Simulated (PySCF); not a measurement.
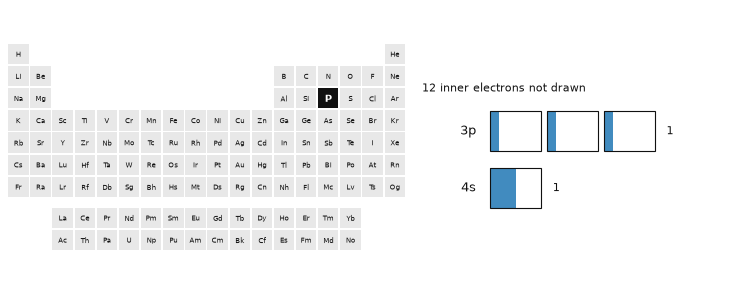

Figure 1. Left, the place of phosphorus in the periodic table; right, the outer shells of the nominal configuration: a box for each of the 2l + 1 orbitals, shaded by the share of the shell that is filled, with the electron count at the right.

## Atomic calculation for P⁺

- system: P⁺, configuration 1s2 2s2 2p6 3s2 3p1 4s1, multiplicity 3.
- method: unrestricted revPBE, aug-cc-pCVTZ-DK, spin-free X2C-1e, Gaussian nucleus (PySCF)

**Input file**
```python
from pyscf import gto, scf, dft, mp, cc
import basis_set_exchange as bse
mol = gto.M(atom="P 0 0 0", charge=1, spin=2, symmetry="D2h",
            basis=gto.basis.parse(bse.get_basis("aug-cc-pCVTZ-DK", elements=["P"], fmt="nwchem", header=False)),
            nucmod="G")
mf = dft.UKS(mol, xc="PBE_R,PBE").sfx2c1e()
mf.irrep_nelec = {'Ag': (4, 3), 'B1u': (1, 1), 'B2u': (2, 1), 'B3u': (1, 1)}
mf.kernel()
```

The script is an equivalent of what the driver set up; the driver started from orbitals of its own, so the log can be shorter than this script's would be, and it computed the properties (radii, ⟨L²⟩, response) afterwards. It held the occupations shell by shell, which the script's counts by irreducible representation don't always enforce.

The run was one of a batch that the task file lists, launched with:
```bash
OMP_NUM_THREADS=1 python <driver script> TASK.json OUT
```

**Log (extracts)**
```
damping factor = 0
level_shift factor = 0
DIIS = <class 'pyscf.scf.diis.CDIIS'>
diis_start_cycle = 1
diis_space = 10
diis_damp = 0
SCF conv_tol = 1e-09
SCF conv_tol_grad = None
number electrons alpha = 8  beta = 6
XC functionals = PBE_R,PBE
    Y. Zhang and W. Yang.,  Phys. Rev. Lett. 80, 890 (1998)
    J. P. Perdew, K. Burke, and M. Ernzerhof.,  Phys. Rev. Lett. 77, 3865 (1996)
    J. P. Perdew, K. Burke, and M. Ernzerhof.,  Phys. Rev. Lett. 78, 1396 (1997)
cycle= 1 E= -341.261852841864  delta_E= -0.0109  |g|= 0.0207  |ddm|= 0.627
cycle= 2 E= -341.264539170151  delta_E= -0.00269  |g|= 0.0121  |ddm|= 0.469
cycle= 3 E= -341.26506670922  delta_E= -0.000528  |g|= 0.00622  |ddm|= 0.194
cycle= 4 E= -341.265179662093  delta_E= -0.000113  |g|= 0.00145  |ddm|= 0.151
cycle= 5 E= -341.265181843707  delta_E= -2.18e-06  |g|= 0.000469  |ddm|= 0.033
cycle= 6 E= -341.265182616504  delta_E= -7.73e-07  |g|= 2.28e-05  |ddm|= 0.0116
cycle= 7 E= -341.265182616848  delta_E= -3.44e-10  |g|= 4.7e-06  |ddm|= 0.000425
converged SCF energy = -341.265182616848  <S^2> = 2.0038974  2S+1 = 3.0025971
```

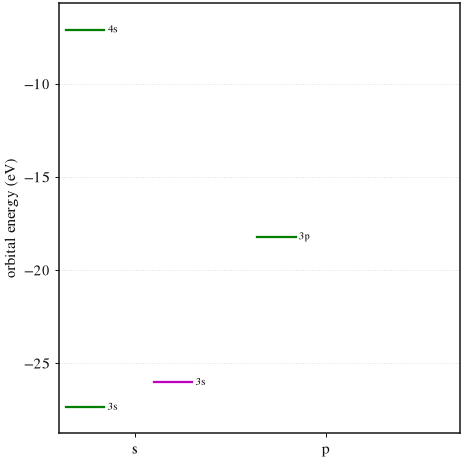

Figure 2. Orbital energies of the mean field, from the top down to −27.4 eV, by angular momentum, α spin at the left of each column and β at the right; ×n counts the orbitals under one label. Empty levels that the record names by l alone aren't drawn. The highest filled orbital is 4s α at −7.11 eV, the lowest empty one p α at −17.7 eV.

**Key numbers**

| quantity | value |
| --- | --- |
| outcome | converged |
| total energy | −341.265183 hartree |
| ⟨S²⟩ | 2.004 |
| ⟨L²⟩ | 3.80 |
| SCF iterations | 7 |
| hardware | 1 CPU thread, shared host |
| CPU time | 1.3 s (integrals apart) |

**Remarks**

The driver held the occupations shell by shell, and empty p levels lie below the filled 4s. This is not the ground configuration of the species. ⟨L²⟩ departs from that of the intended term, so the determinant mixes terms. Caveats: populations left the configuration by 0.30 electrons.
